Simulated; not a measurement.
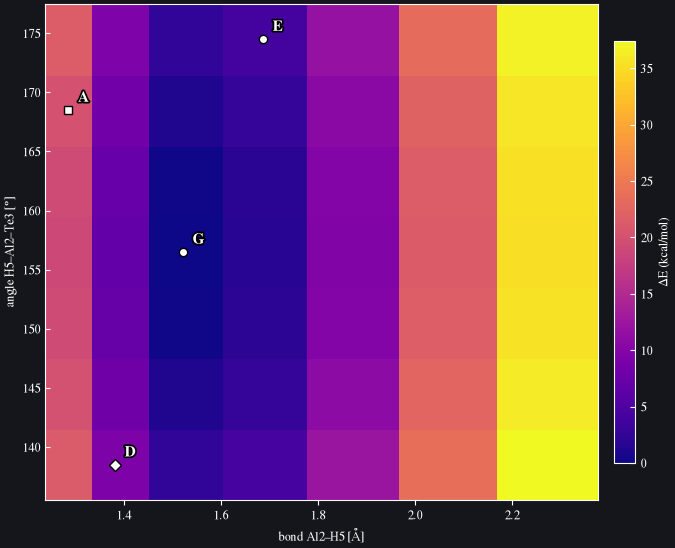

AlH2NTe, SMILES [NH]1[AlH][Te]1. Two internal coordinates are moved rigidly from the geometry relaxed at PBE0-D4/def2-TZVP, all others fixed. The first coordinate is: bond Al2–H5; the second: angle H5–Al2–Te3. The scan uses a 7 × 7 grid. Points are written as (first, second). Energies are in kcal/mol, from the lowest grid point. Theory: RKS PBE0-D4/def2-TZVPP.

In the figure: one coloured cell a grid point, lettered points.

Rank the lettered points by energy, lowest first.

G (0.0 kcal/mol), E (4.0 kcal/mol), D (9.3 kcal/mol), A (20.1 kcal/mol).

Time and hardware: 49 timed runs behind this (PBE0-D4/def2-TZVPP; inputs of 5 atoms) took 1.9 to 2.2 s of wall time each (median 2.1 s), on 2 threads (processor not recorded). The program was a development build.
